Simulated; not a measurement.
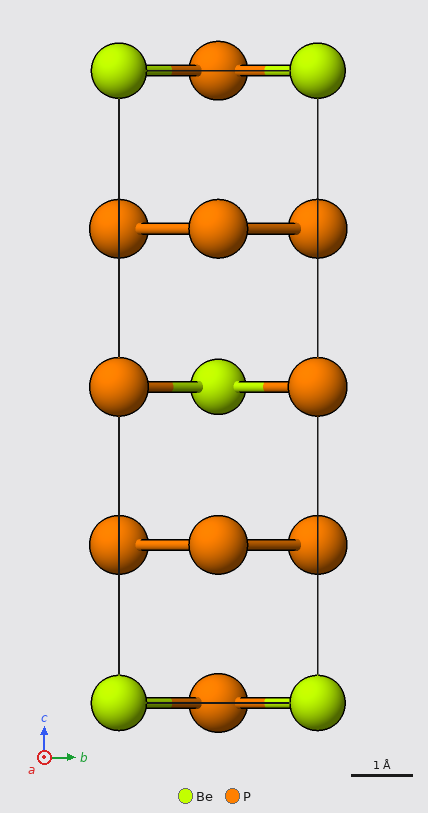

This ball-and-stick model is shown along the a axis. Atoms at the boundary of the conventional unit cell (the box) are drawn once for each face, edge or corner they touch.

Cell constants: a = 3.294 Å, b = 3.294 Å, c = 10.486 Å, α = 90.00°, β = 90.00°, γ = 90.00°.

The composition is BeP3.

Lattice type?

Answer. Body-centred tetragonal.

What lies around Be?

Answer. Four P in a square planar arrangement at about 2.3 Å.

Describe the connectivity.

Answer. The contacts within bonding distance build BeP and P layers parallel to (001).

The starting point was a textbook structure type filled with these elements (whether it is the usual form wasn't checked). It was relaxed with the program, DFT PBE, scalar-relativistic, plane waves, PAW.

Cost: the PBE cell relaxation behind this (4 atoms in its input) needed 5.2 min of wall time on one thread of Arm Neoverse V1, with a peak memory of 0.75 GiB. The host was shared with other jobs. The program was a development build.
